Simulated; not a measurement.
# Ta2Cr3Si: a trial structure relaxed

Where does this trial cell of Ta2Cr3Si go when cell and atoms are let free?

Computed with an electronic-structure code (DFT PBE, scalar-relativistic, plane waves, PAW, unless a step's input says otherwise).

**1. The system as given**

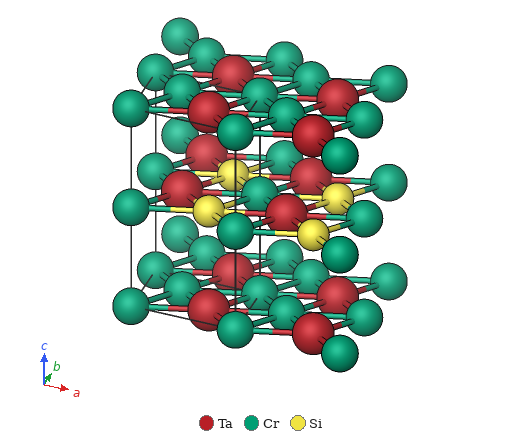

The starting structure, seen slightly off an axis (tantalum red, chromium teal, silicon yellow). 2×2×1 cells are drawn. Atoms on the faces are drawn again on the opposite ones.

As a file:

```
Ta Cr Si
1.0
     4.21972    0.00000    0.00000
    -2.10986    3.65439    0.00000
     0.00000    0.00000    6.32496
Ta Cr Si
2 3 1
Cartesian
  0.0000 2.4363 3.1625
  2.1099 1.2181 0.0000
  0.0000 0.0000 3.1625
  0.0000 2.4363 0.0000
  0.0000 0.0000 0.0000
  2.1099 1.2181 3.1625
```

Recipe of the guess: random cell by space group and Wyckoff sites (P-6m2, No. 187). Lengths come from tabulated atomic sizes and are only a guess.

**2. Probe: one point on a coarse mesh**

Contents of input.yaml:

```yaml
crystal:
  lattice:
    - [4.21972306, 0.0, 0.0]
    - [-2.10986153, 3.65438737, 0.0]
    - [0.0, 0.0, 6.32496082]
  atoms:
    - { symbol: Ta, position: [0.33333333, 0.66666667, 0.5] }
    - { symbol: Ta, position: [0.66666667, 0.33333333, 0.0] }
    - { symbol: Cr, position: [0.0, 0.0, 0.5], spin: 3.0 }
    - { symbol: Cr, position: [0.33333333, 0.66666667, 0.0], spin: 3.0 }
    - { symbol: Cr, position: [0.0, 0.0, 0.0], spin: -3.0 }
    - { symbol: Si, position: [0.66666667, 0.33333333, 0.5] }
basis:
  ecutwfc: 420
kpoints:
  mp_grid: { grid: [6, 6, 4] }
hamiltonian:
  xc: pbe
scf:
  occupations: { method: gaussian, width: 0.1 }
  lower_state_search: "off"
output:
  forces: true
  stress: true
  eigenvalues: true
  populations: true
magnetization:
  spin_polarized: true
```

On the command line:

```bash
dft run input.yaml --threads 4 --pin off --max-ram 8192MiB --backend cpu --events-out ev --progress --plain --runs-dir out
```

Standard output (excerpt; [...] marks lines left out):

```text
[...]
SCF converged after 24 iterations
Magnetization: 1.1660 μB (36.5830 up, 35.4170 down)
Absolute magnetization: 4.9246 μB (∫|ρ↑−ρ↓|, with the PAW one-centre terms)
Spin contamination: 1.2495 ħ² per cell (⟨S²⟩ above its minimum at these occupations)
Per-site moments (μB) at R_I (Å): [(-0.038665917232142695, 1.0049565263230635), (-0.049268816362843804, 1.0049565263230635), (1.289944646746115, 1.0049565263230635), (1.291542003145506, 1.0049565263230635), (-1.3644054427077887, 1.0049565263230635), (-0.02268427820328251, 1.0049565263230635)]
Free energy (F): -30626.323387 eV
[...]
E sigma→0 (E₀):  -30626.305080 eV
Entropy (-TS):   -0.036614 eV (-6.102 meV/atom)
[...]
  atom   4  Cr     0.00000000     0.00000000     0.00000000
  atom   5  Cr     0.00000000    -0.00000000     0.00000000
  atom   6  Si     0.00000000     0.00000000     0.00000000
[...]
--- Stress (GPa, compression-positive) ---
       32.453001       0.000000       0.000000
        0.000000      32.453001       0.000000
        0.000000       0.000000     -21.199050
  P = ⅓ Tr σ = 14.5690 GPa (145.690 kbar)
--- Band table (eV; the first three rows and the last of 42) ---
[...]
--- Löwdin populations: 6 sites ---
  site symbol       q [e]    m [muB]
     0     Ta     12.8402    -0.1074
     1     Ta     12.8723    -0.1122
     2     Cr     13.8844     1.4786
     3     Cr     13.9348     1.4904
     4     Cr     13.8839    -1.5871
     5     Si      4.2066     0.0095
  spilling = 0.005247 (of n_electrons = 72.000000)
```

Wall time 3.4 s (4 threads of AMD EPYC 9R45 (Zen 5), shared host); peak memory 0.55 GiB.

Per atom:

```
atom  moment in the atom's sphere (μB)  Löwdin electrons
 Ta1                             -0.04             12.84
 Ta2                             -0.05             12.87
 Cr3                              1.29             13.88
 Cr4                              1.29             13.93
 Cr5                             -1.36             13.88
 Si6                             -0.02              4.21
```

The Löwdin counts miss 0.38 of the 72 electrons, which the atomic orbitals do not span, so they are no charges.

Read-out: pressure 14.6 GPa, largest force 0.00 eV/Å, gap on this mesh none (metal). A cheap, loose relaxation comes first.

(Part 1 of 3 ends here.)
